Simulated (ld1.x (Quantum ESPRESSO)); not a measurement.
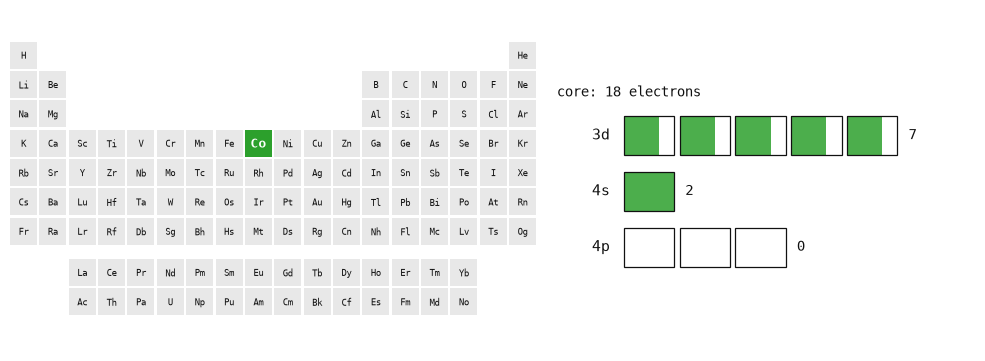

Left, the place of cobalt in the periodic table; right, the valence shells of the reference configuration: a box for each of the 2l + 1 orbitals, shaded by the share of the shell that is filled, with the electron count at the right.

**Run report: Co, pseudopotential generation (part 1 of 2)**

Cobalt (Co, Z = 27), core [Ar], reference valence 3d7 4s2 4p0, valence charge 9. Computed at this level: PAW potential, LDA (PZ), fully relativistic, made with ld1.x (Quantum ESPRESSO) 7.5.

## The input
```
 &input
   title='Co', zed=27., rel=2, dft='PZ', iswitch=3,
   config='[Ar] 3d7 4s2 4p0 4f-2', rel_dist='average',
   nld=7, rlderiv=3.75, eminld=-3.0, emaxld=5.0, deld=0.02
 /
 &inputp
   pseudotype=3, lpaw=.true., tm=.true., lloc=-2, rcloc=3.25,
   nlcc=.true., new_core_ps=.true., rcore=1.10,
   which_augfun='PSQ', rmatch_augfun_nc=.true.,
   file_pseudopw='Co.UPF', file_wfcaegen='ae.wfc', file_wfcncgen='nc.wfc', file_beta='beta', file_chi='chi', file_wfcusgen='us.wfc'
 /
8
4S  1  0   2.00   0.00  1.95  2.70  0.0
4S  1  0   0.00   0.65  1.95  2.70  0.0
4P  2  1   0.00   0.00  2.55  3.45  0.0
4P  2  1   0.00   0.30  2.55  3.45  0.0
3D  3  2   7.00   0.00  1.40  1.85  0.0
3D  3  2   0.00   0.65  1.40  1.85  0.0
4F  4  3  -2.00   0.10  2.85  3.25  0.0
4F  4  3  -2.00   0.95  2.85  3.25  0.0
 &test
   configts(1)='3d7 4s2 4p0'
 /
```

## Input of the test run
```
 &input
   title='Co', zed=27., rel=2, dft='PZ', iswitch=2,
   config='[Ar] 3d7 4s2 4p0 4f-2', rel_dist='average'
 /
 &test
   file_pseudo='Co.UPF', nconf=8,
   configts(1)='3d7 4s2 4p0',
   configts(2)='3d7 4s1 4p0',
   configts(3)='3d7 4s0 4p0',
   configts(4)='3d6 4s0 4p0',
   configts(5)='3d6 4s2 4p1',
   configts(6)='3d7 4s1.5 4p0',
   configts(7)='3d7 4s1 4p1',
   configts(8)='3d6 4s2 4p0'
 /
```

Run as:
```bash
ld1.x < Co.in > Co.out
```

## The program's output
```
     Program LD1 v.7.5
     --------------------------- All-electron run ----------------------------

     Co
     dirac relativistic calculation

     atomic number is 27.00
     dft =PZ   lsd =0 sic =0 latt =0  beta=0.20 tr2=1.0E-14
     Exchange-correlation= PZ
                           (   1   1   0   0   0   0   0)
     mesh =1193 r(mesh) =  99.89935 a.u. xmin = -7.00 dx = 0.01250
     1 Ry =  13.60569312 eV, c = 137.03599908

     n l j   nl                  e(Ry)          e(Ha)          e(eV)
     Spin orbit split results
     1 0 0.5 1S 1( 2.00)      -556.7531      -278.3765     -7575.0115
     2 0 0.5 2S 1( 2.00)       -65.9152       -32.9576      -896.8225
     2 1 0.5 2P 1( 2.00)       -57.2630       -28.6315      -779.1025
     2 1 1.5 2P 1( 4.00)       -56.1761       -28.0881      -764.3153
     3 0 0.5 3S 1( 2.00)        -7.4855        -3.7427      -101.8454
     3 1 0.5 3P 1( 2.00)        -4.9059        -2.4529       -66.7481
     3 1 1.5 3P 1( 4.00)        -4.7688        -2.3844       -64.8824
     3 2 1.5 3D 1( 2.80)        -0.6303        -0.3151        -8.5751
     3 2 2.5 3D 1( 4.20)        -0.6160        -0.3080        -8.3817
     4 0 0.5 4S 1( 2.00)        -0.4175        -0.2087        -5.6798
     4 1 0.5 4P 1( 0.00)        -0.1048        -0.0524        -1.4262
     4 1 1.5 4P 1( 0.00)        -0.1010        -0.0505        -1.3737
     Averaged results
     1 0     1S 1( 2.00)      -556.7531      -278.3765     -7575.0115
     2 0     2S 1( 2.00)       -65.9152       -32.9576      -896.8225
     2 1     2P 1( 6.00)       -56.5384       -28.2692      -769.2443
     3 0     3S 1( 2.00)        -7.4855        -3.7427      -101.8454
     3 1     3P 1( 6.00)        -4.8145        -2.4072       -65.5043
     3 2     3D 1( 7.00)        -0.6217        -0.3109        -8.4591
     4 0     4S 1( 2.00)        -0.4175        -0.2087        -5.6798
     4 1     4P 1( 0.00)        -0.1023        -0.0511        -1.3912

     final scf error:  7.7E-15 reached in  25 iterations

     Etot =   -2781.613405 Ry,   -1390.806702 Ha,  -37845.778371 eV

     Ekin =    2822.145786 Ry,    1411.072893 Ha,   38397.249519 eV
     Encl =   -6674.775882 Ry,   -3337.387941 Ha,  -90814.952311 eV
     Eh   =    1184.885777 Ry,     592.442889 Ha,   16121.192269 eV
     Exc  =    -113.869087 Ry,     -56.934543 Ha,   -1549.267847 eV

     normalization and overlap integrals

     s(1S/1S) =  1.000000  <r> =   0.0563  <r2> =    0.0043  r(max) =   0.0370
     s(2S/2S) =  1.000000  <r> =   0.2558  <r2> =    0.0773  r(max) =   0.2131
     s(2P/2P) =  1.000000  <r> =   0.2231  <r2> =    0.0612  r(max) =   0.1702
     s(2P/2P) =  1.000000  <r> =   0.2262  <r2> =    0.0628  r(max) =   0.1723
     s(3S/3S) =  1.000000  <r> =   0.7751  <r2> =    0.6947  r(max) =   0.6731
     s(3P/3P) =  1.000000  <r> =   0.8103  <r2> =    0.7764  r(max) =   0.6731
     s(3P/3P) =  1.000000  <r> =   0.8203  <r2> =    0.7956  r(max) =   0.6816
     s(3D/3D) =  1.000000  <r> =   1.0668  <r2> =    1.5425  r(max) =   0.6648
     s(3D/3D) =  1.000000  <r> =   1.0743  <r2> =    1.5662  r(max) =   0.6648
     s(4S/4S) =  1.000000  <r> =   2.8688  <r2> =    9.6042  r(max) =   2.2914
     s(4P/4P) =  1.000000  <r> =   4.2238  <r2> =   21.5412  r(max) =   3.1714
     s(4P/4P) =  1.000000  <r> =   4.2837  <r2> =   22.1571  r(max) =   3.2113

     ------------------------ End of All-electron run ------------------------

     --------------------- Generating PAW atomic setup --------------------

      Generating local potential from pseudized AE potential:
      Matching radius rcloc =   3.2500
      Enforcing V''(0)=0 (lloc=-2)

      Local pseudo, rcloc= 3.252 Estimated cut-off energy=     2.93 Ry

      Computing core charge for nlcc:

       r > 1.11 : true rho core
      Core charge pseudized with two Bessel functions
      Integrated core pseudo-charge :   9.71

     Fully relativistic calculation: |psi|^2

     Wfc 4S LC norm =  0.99996674 SC norm =  0.00003246 missing  0.00000080
     Speed at rcutus      0.338 a.u.,  v/c =  0.002464,  (v/c)^2 =  0.00000607

     Wfc 4P LC norm =  0.99998494 SC norm =  0.00001499 missing  0.00000007
     Speed at rcutus      0.295 a.u.,  v/c =  0.002155,  (v/c)^2 =  0.00000464

     Wfc 4P LC norm =  0.99998536 SC norm =  0.00001265 missing  0.00000199
     Speed at rcutus      0.296 a.u.,  v/c =  0.002156,  (v/c)^2 =  0.00000465

     Wfc 3D LC norm =  0.99978561 SC norm =  0.00021439 missing  0.00000000
     Speed at rcutus      0.448 a.u.,  v/c =  0.003266,  (v/c)^2 =  0.00001066

     Wfc 3D LC norm =  0.99978758 SC norm =  0.00021237 missing  0.00000006
     Speed at rcutus      0.453 a.u.,  v/c =  0.003309,  (v/c)^2 =  0.00001095
      Wfc-us  4S rcutus= 2.730  Estimated cut-off energy=     6.25 Ry
      Wfc-us  4S rcutus= 2.730  Estimated cut-off energy=     9.39 Ry
      Wfc-us  4P rcutus= 3.418  Estimated cut-off energy=     6.46 Ry
      Wfc-us  4P rcutus= 3.418  Estimated cut-off energy=     6.45 Ry
      Wfc-us  4P rcutus= 3.418  Estimated cut-off energy=     7.57 Ry
      Wfc-us  4P rcutus= 3.418  Estimated cut-off energy=     7.52 Ry
      Wfc-us  3D rcutus= 1.830  Estimated cut-off energy=    35.10 Ry
      Wfc-us  3D rcutus= 1.830  Estimated cut-off energy=    35.08 Ry
      Wfc-us  3D rcutus= 1.830  Estimated cut-off energy=    62.80 Ry
      Wfc-us  3D rcutus= 1.830  Estimated cut-off energy=    62.69 Ry
      Wfc-us  4F rcutus= 3.252  Estimated cut-off energy=    13.08 Ry
      Wfc-us  4F rcutus= 3.252  Estimated cut-off energy=    13.08 Ry
      Wfc-us  4F rcutus= 3.252  Estimated cut-off energy=    13.75 Ry
      Wfc-us  4F rcutus= 3.252  Estimated cut-off energy=    13.75 Ry

     Required augmentation: PSQ   radius:    3.450000

     Q pseudized with Bessel functions
     Expected ecutrho=     236.3810 due to l1=  2   l2=  3

     Estimated PAW energy = -156.749475 Ryd

     The PAW screened D coefficients
     0.15647     0.13620     0.00000     0.00000     0.00000     0.00000
     0.00000     0.00000     0.00000     0.00000     0.00000     0.00000
     0.00000     0.00000
     0.13620     0.11885     0.00000     0.00000     0.00000     0.00000
     0.00000     0.00000     0.00000     0.00000     0.00000     0.00000
     0.00000     0.00000
     0.00000     0.00000    -0.01531     0.00000    -0.01824     0.00000
     0.00000     0.00000     0.00000     0.00000     0.00000     0.00000
     0.00000     0.00000
     0.00000     0.00000     0.00000    -0.01046     0.00000    -0.01377
     0.00000     0.00000     0.00000     0.00000     0.00000     0.00000
     0.00000     0.00000
     0.00000     0.00000    -0.01824     0.00000    -0.01960     0.00000
     0.00000     0.00000     0.00000     0.00000     0.00000     0.00000
     0.00000     0.00000
     0.00000     0.00000     0.00000    -0.01377     0.00000    -0.01561
     0.00000     0.00000     0.00000     0.00000     0.00000     0.00000
     0.00000     0.00000
     0.00000     0.00000     0.00000     0.00000     0.00000     0.00000
    -2.36058     0.00000    -2.23726     0.00000     0.00000     0.00000
     0.00000     0.00000
     0.00000     0.00000     0.00000     0.00000     0.00000     0.00000
     0.00000    -2.35317     0.00000    -2.19735     0.00000     0.00000
     0.00000     0.00000
     0.00000     0.00000     0.00000     0.00000     0.00000     0.00000
    -2.23726     0.00000    -5.43635     0.00000     0.00000     0.00000
     0.00000     0.00000
     0.00000     0.00000     0.00000     0.00000     0.00000     0.00000
     0.00000    -2.19735     0.00000    -5.17520     0.00000     0.00000
     0.00000     0.00000
     0.00000     0.00000     0.00000     0.00000     0.00000     0.00000
     0.00000     0.00000     0.00000     0.00000    -0.01683     0.00000
    -0.02247     0.00000
     0.00000     0.00000     0.00000     0.00000     0.00000     0.00000
     0.00000     0.00000     0.00000     0.00000     0.00000    -0.01683
     0.00000    -0.02246
     0.00000     0.00000     0.00000     0.00000     0.00000     0.00000
     0.00000     0.00000     0.00000     0.00000    -0.02247     0.00000
    -0.02741     0.00000
     0.00000     0.00000     0.00000     0.00000     0.00000     0.00000
     0.00000     0.00000     0.00000     0.00000     0.00000    -0.02246
     0.00000    -0.02741

     The PAW descreened D coefficients (US)
    -0.09410    -0.10518     0.00000     0.00000     0.00000     0.00000
     0.00000     0.00000     0.00000     0.00000     0.00000     0.00000
     0.00000     0.00000
    -0.10518    -0.11830     0.00000     0.00000     0.00000     0.00000
     0.00000     0.00000     0.00000     0.00000     0.00000     0.00000
     0.00000     0.00000
     0.00000     0.00000    -0.09476     0.00000    -0.09673     0.00000
     0.00000     0.00000     0.00000     0.00000     0.00000     0.00000
     0.00000     0.00000
     0.00000     0.00000     0.00000    -0.08871     0.00000    -0.09203
     0.00000     0.00000     0.00000     0.00000     0.00000     0.00000
     0.00000     0.00000
     0.00000     0.00000    -0.09673     0.00000    -0.09803     0.00000
     0.00000     0.00000     0.00000     0.00000     0.00000     0.00000
     0.00000     0.00000
     0.00000     0.00000     0.00000    -0.09203     0.00000    -0.09475
     0.00000     0.00000     0.00000     0.00000     0.00000     0.00000
     0.00000     0.00000
     0.00000     0.00000     0.00000     0.00000     0.00000     0.00000
    -1.68289     0.00000    -1.88838     0.00000     0.00000     0.00000
     0.00000     0.00000
     0.00000     0.00000     0.00000     0.00000     0.00000     0.00000
     0.00000    -1.68173     0.00000    -1.84754     0.00000     0.00000
     0.00000     0.00000
     0.00000     0.00000     0.00000     0.00000     0.00000     0.00000
    -1.88838     0.00000    -5.32599     0.00000     0.00000     0.00000
     0.00000     0.00000
     0.00000     0.00000     0.00000     0.00000     0.00000     0.00000
     0.00000    -1.84754     0.00000    -5.07245     0.00000     0.00000
     0.00000     0.00000
     0.00000     0.00000     0.00000     0.00000     0.00000     0.00000
     0.00000     0.00000     0.00000     0.00000     0.00386     0.00000
     0.00024     0.00000
     0.00000     0.00000     0.00000     0.00000     0.00000     0.00000
     0.00000     0.00000     0.00000     0.00000     0.00000     0.00370
     0.00000     0.00011
     0.00000     0.00000     0.00000     0.00000     0.00000     0.00000
     0.00000     0.00000     0.00000     0.00000     0.00024     0.00000
    -0.00216     0.00000
     0.00000     0.00000     0.00000     0.00000     0.00000     0.00000
     0.00000     0.00000     0.00000     0.00000     0.00000     0.00011
     0.00000    -0.00225

     ------------------- End of pseudopotential generation -------------------

     --------------------------- All-electron run ----------------------------

     Co
     dirac relativistic calculation

     atomic number is 27.00
     dft = SLA  PZ   NOGX NOGC   lsd =0 sic =0 latt =0  beta=0.20 tr2=1.0E-14
     Exchange-correlation=  SLA  PZ   NOGX NOGC
                           (   1   1   0   0   0   0   0)
     mesh =1193 r(mesh) =  99.89935 a.u. xmin = -7.00 dx = 0.01250
     1 Ry =  13.60569312 eV, c = 137.03599908

     n l j   nl                  e(Ry)          e(Ha)          e(eV)
     Spin orbit split results
     1 0 0.5 1S 1( 2.00)      -556.7531      -278.3765     -7575.0115
     2 0 0.5 2S 1( 2.00)       -65.9152       -32.9576      -896.8225
     2 1 0.5 2P 1( 2.00)       -57.2630       -28.6315      -779.1025
     2 1 1.5 2P 1( 4.00)       -56.1761       -28.0881      -764.3153
     3 0 0.5 3S 1( 2.00)        -7.4855        -3.7427      -101.8454
     3 1 0.5 3P 1( 2.00)        -4.9059        -2.4529       -66.7481
     3 1 1.5 3P 1( 4.00)        -4.7688        -2.3844       -64.8824
     3 2 1.5 3D 1( 2.80)        -0.6303        -0.3151        -8.5751
     3 2 2.5 3D 1( 4.20)        -0.6160        -0.3080        -8.3817
     4 0 0.5 4S 1( 2.00)        -0.4175        -0.2087        -5.6798
     4 1 0.5 4P 1( 0.00)        -0.1048        -0.0524        -1.4262
     4 1 1.5 4P 1( 0.00)        -0.1010        -0.0505        -1.3737
     Averaged results
     1 0     1S 1( 2.00)      -556.7531      -278.3765     -7575.0115
     2 0     2S 1( 2.00)       -65.9152       -32.9576      -896.8225
     2 1     2P 1( 6.00)       -56.5384       -28.2692      -769.2443
     3 0     3S 1( 2.00)        -7.4855        -3.7427      -101.8454
     3 1     3P 1( 6.00)        -4.8145        -2.4072       -65.5043
     3 2     3D 1( 7.00)        -0.6217        -0.3109        -8.4591
     4 0     4S 1( 2.00)        -0.4175        -0.2087        -5.6798
     4 1     4P 1( 0.00)        -0.1023        -0.0511        -1.3912

     final scf error:  7.7E-15 reached in  25 iterations

     Etot =   -2781.613405 Ry,   -1390.806702 Ha,  -37845.778371 eV

     Ekin =    2822.145786 Ry,    1411.072893 Ha,   38397.249519 eV
     Encl =   -6674.775882 Ry,   -3337.387941 Ha,  -90814.952311 eV
     Eh   =    1184.885777 Ry,     592.442889 Ha,   16121.192269 eV
     Exc  =    -113.869087 Ry,     -56.934543 Ha,   -1549.267847 eV

     normalization and overlap integrals

     s(1S/1S) =  1.000000  <r> =   0.0563  <r2> =    0.0043  r(max) =   0.0370
     s(2S/2S) =  1.000000  <r> =   0.2558  <r2> =    0.0773  r(max) =   0.2131
     s(2P/2P) =  1.000000  <r> =   0.2231  <r2> =    0.0612  r(max) =   0.1702
     s(2P/2P) =  1.000000  <r> =   0.2262  <r2> =    0.0628  r(max) =   0.1723
     s(3S/3S) =  1.000000  <r> =   0.7751  <r2> =    0.6947  r(max) =   0.6731
     s(3P/3P) =  1.000000  <r> =   0.8103  <r2> =    0.7764  r(max) =   0.6731
     s(3P/3P) =  1.000000  <r> =   0.8203  <r2> =    0.7956  r(max) =   0.6816
     s(3D/3D) =  1.000000  <r> =   1.0668  <r2> =    1.5425  r(max) =   0.6648
     s(3D/3D) =  1.000000  <r> =   1.0743  <r2> =    1.5662  r(max) =   0.6648
     s(4S/4S) =  1.000000  <r> =   2.8688  <r2> =    9.6042  r(max) =   2.2914
     s(4P/4P) =  1.000000  <r> =   4.2238  <r2> =   21.5412  r(max) =   3.1714
     s(4P/4P) =  1.000000  <r> =   4.2837  <r2> =   22.1571  r(max) =   3.2113

     ------------------------ End of All-electron run ------------------------

     Computing logarithmic derivative in   3.75442
     Computing logarithmic derivative in   3.75442
     Computing the partial wave expansion
     R is outside the sphere for l=    0 j= 0.50
     R is outside the sphere for l=    0 j= 0.50
     R is outside the sphere for l=    1 j= 0.50
     R is outside the sphere for l=    1 j= 0.50
     R is outside the sphere for l=    1 j= 1.50
     R is outside the sphere for l=    1 j= 1.50
     R is outside the sphere for l=    2 j= 1.50
     R is outside the sphere for l=    2 j= 1.50
     R is outside the sphere for l=    2 j= 2.50
     R is outside the sphere for l=    2 j= 2.50
     R is outside the sphere for l=    3 j= 2.50
     R is outside the sphere for l=    3 j= 2.50
     R is outside the sphere for l=    3 j= 3.50
     R is outside the sphere for l=    3 j= 3.50

     ---------------------- Testing the pseudopotential ----------------------

     Co
     dirac relativistic calculation

     atomic number is 27.00   valence charge is  9.00
     dft = SLA  PZ   NOGX NOGC   lsd =0 sic =0 latt =0  beta=0.20 tr2=1.0E-14
     mesh =1193 r(mesh) =  99.89935 xmin = -7.00 dx = 0.01250

     n l  j  nl             e AE (Ry)       e PS (Ry)    De AE-PS (Ry)
     3 2 1.5 3D   1( 2.80)       -0.63026       -0.63026        0.00000
     3 2 2.5 3D   1( 4.20)       -0.61604       -0.61604        0.00000
     1 0 0.5 4S   1( 2.00)       -0.41746       -0.41746        0.00000
     2 1 0.5 4P   1( 0.00)       -0.10483       -0.10483       -0.00000
     2 1 1.5 4P   1( 0.00)       -0.10097       -0.10097        0.00000

     eps = 2.1E-15  iter =  3

     Etot =   -2781.613405 Ry,   -1390.806702 Ha,  -37845.778371 eV
     Etotps =  -156.749475 Ry,     -78.374738 Ha,   -2132.685254 eV

     Ekin =     117.329189 Ry,      58.664595 Ha,    1596.344940 eV
     Encl =    -216.025236 Ry,    -108.012618 Ha,   -2939.173068 eV
     Ehrt =      55.815660 Ry,      27.907830 Ha,     759.410735 eV
     Ecxc =    -113.869088 Ry,     -56.934544 Ha,   -1549.267862 eV
     (Ecc =     -18.643189 Ry,      -9.321595 Ha,    -253.653509 eV)

     ---------------------- End of pseudopotential test ----------------------
```

## Output of the test run (extracts)
```
     ---------------------- Testing the pseudopotential ----------------------

     Co
     dirac relativistic calculation

     atomic number is 27.00   valence charge is  9.00
     dft =SLA  PZ   NOGX NOGC   lsd =0 sic =0 latt =0  beta=0.20 tr2=1.0E-14
     mesh =1193 r(mesh) =  99.89935 xmin = -7.00 dx = 0.01250

     n l  j  nl             e AE (Ry)       e PS (Ry)    De AE-PS (Ry)
     3 2 1.5 3D   1( 2.80)       -0.63026       -0.63026        0.00000
     3 2 2.5 3D   1( 4.20)       -0.61604       -0.61604        0.00000
     1 0 0.5 4S   1( 2.00)       -0.41746       -0.41746        0.00000
     2 1 0.5 4P   1( 0.00)       -0.10483       -0.10483       -0.00000
     2 1 1.5 4P   1( 0.00)       -0.10097       -0.10097        0.00000

     eps = 2.1E-15  iter =  3

     Etot =   -2781.613405 Ry,   -1390.806702 Ha,  -37845.778371 eV
     Etotps =  -156.749475 Ry,     -78.374738 Ha,   -2132.685254 eV

     Ekin =     117.329189 Ry,      58.664595 Ha,    1596.344940 eV
     Encl =    -216.025236 Ry,    -108.012618 Ha,   -2939.173068 eV
     Ehrt =      55.815660 Ry,      27.907830 Ha,     759.410735 eV
     Ecxc =    -113.869088 Ry,     -56.934544 Ha,   -1549.267862 eV
     (Ecc =     -18.643189 Ry,      -9.321595 Ha,    -253.653509 eV)

     ---------------------- End of pseudopotential test ----------------------

     ---------------------- Testing the pseudopotential ----------------------

     Co
     dirac relativistic calculation

     atomic number is 27.00   valence charge is  9.00
     dft =SLA  PZ   NOGX NOGC   lsd =0 sic =0 latt =0  beta=0.20 tr2=1.0E-14
     mesh =1193 r(mesh) =  99.89935 xmin = -7.00 dx = 0.01250

     n l  j  nl             e AE (Ry)       e PS (Ry)    De AE-PS (Ry)
     3 2 1.5 3D   1( 2.80)       -1.27904       -1.27744       -0.00159
     3 2 2.5 3D   1( 4.20)       -1.26465       -1.26308       -0.00157
     1 0 0.5 4S   1( 1.00)       -0.96128       -0.96164        0.00037
     2 1 0.5 4P   1( 0.00)       -0.56934       -0.56955        0.00022
     2 1 1.5 4P   1( 0.00)       -0.56212       -0.56233        0.00021

     eps = 2.2E-15  iter =  9

     Etot =   -2780.930177 Ry,   -1390.465089 Ha,  -37836.482590 eV
     Etotps =  -156.066095 Ry,     -78.033047 Ha,   -2123.387389 eV
     dEtot_ae =       0.683227 Ry
     dEtot_ps =       0.683380 Ry,   Delta E=      -0.000153 Ry

     Ekin =     116.936804 Ry,      58.468402 Ha,    1591.006266 eV
     Encl =    -209.882806 Ry,    -104.941403 Ha,   -2855.601044 eV
     Ehrt =      50.349342 Ry,      25.174671 Ha,     685.037703 eV
     Ecxc =    -113.469435 Ry,     -56.734718 Ha,   -1543.830314 eV
     (Ecc =     -18.643189 Ry,      -9.321595 Ha,    -253.653509 eV)

     ---------------------- End of pseudopotential test ----------------------
```

(Continued in part 2.) Outcome of the run: generated.

Run time: the run behind this took 5.4 s of wall time on one thread (processor not recorded).
